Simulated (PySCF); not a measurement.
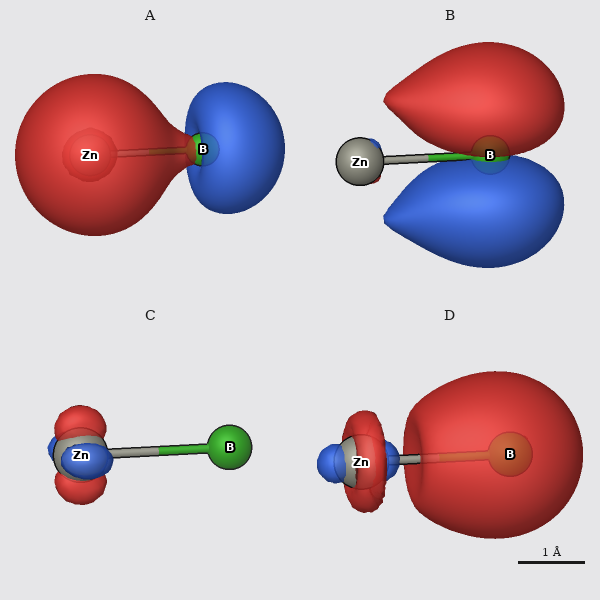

ZnB (charge +1). Four frontier orbitals, each drawn at the value that holds 80 % of its norm (red and blue are the two phases), in no order; of a degenerate pair one member is drawn.

All numbers below come from PBE0/def2-SVP, non-relativistic Hamiltonian with scalar-relativistic core potentials where named, at a bond length of 2.353 Å in PySCF 2.14.0.

Name the orbitals and rank them from lowest to highest energy.

Answer. Orbital C: δ, occupied, −20.45 eV; almost wholly on Zn.
Orbital D: σ, occupied, −17.89 eV; mainly on B (75 %).
Orbital A: σ, occupied, −12.84 eV; shared between the atoms (Zn 55 %, B 45 %).
Orbital B: π, empty, −9.04 eV; mainly on B (95 %).
